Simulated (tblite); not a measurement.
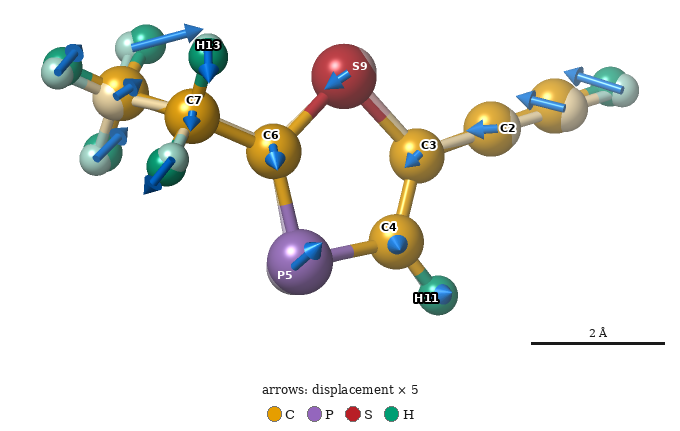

A relaxation of C7H7PS. The starting structure is drawn faded, the final one solid; blue arrows show the displacements, magnified 5 times. The two geometries are superimposed by the best rigid fit.

The picture is a ball-and-stick view, seen at a tilt.

Theory: GFN2-xTB geometry optimisation, gas phase (tblite). 

Which element moves most?

Hydrogen: up to 0.22 Å, against 0.16 Å for carbon.

What happened in the run?

An H atom moves most after the best rigid fit: 0.22 Å. Largest moves by element: H 0.22 Å, C 0.16 Å, P 0.15 Å, S 0.09 Å. Among the contacts that change: C–P 1.846 → 1.717 Å, C–P 1.835 → 1.758 Å, C–C 1.423 → 1.402 Å, C–C 1.514 → 1.530 Å. Bond angles that change, for instance: P–C–H 115.6° → 121.4°, C–P–C 87.9° → 93.4°, P–C–C 121.1° → 124.5°. After 82 geometry steps the energy has fallen by 39.0 kJ/mol.

Cost: the GFN2-xTB geometry optimisation behind this (16 atoms in its input) took 0.64 s on one thread of Arm Neoverse V1, with a peak memory of 0.18 GiB. The host was shared with other jobs.
